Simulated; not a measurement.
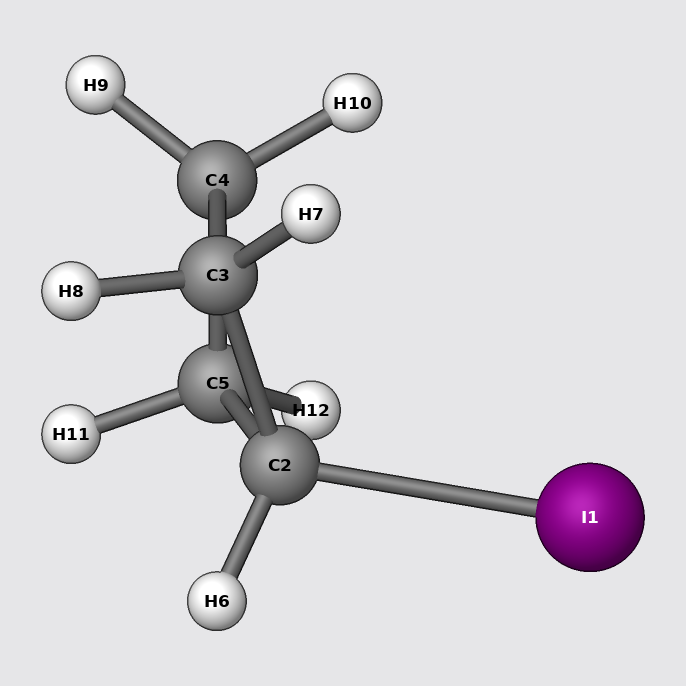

The questions are on Mulliken charges. The geometry was computed by an optimisation with PBE-D4/def2-SVP. No frequency run is at hand to confirm it as a minimum. Properties computed with RKS PBE-D4/def2-SVP, core potentials on I.

Which atom carries the highest charge (most positive or least negative)?

H6 (0.08 e).

And the lowest?

C2 (−0.32 e).

Give the Mulliken charges atom by atom.

| atom | value (e) |
| --- | --- |
| I1 | −0.04 |
| C2 | −0.32 |
| C3 | 0.04 |
| C4 | −0.05 |
| C5 | 0.04 |
| H6 | 0.08 |
| H7 | 0.05 |
| H8 | 0.04 |
| H9 | 0.03 |
| H10 | 0.04 |
| H11 | 0.04 |
| H12 | 0.05 |

Mulliken values depend strongly on the basis set and can even reverse the polarity of a bond.

Timing: the run behind this (12 atoms in its input) took 70 s (wall time) on 4 threads of AMD EPYC. The host was shared with other jobs. The program was a development build.
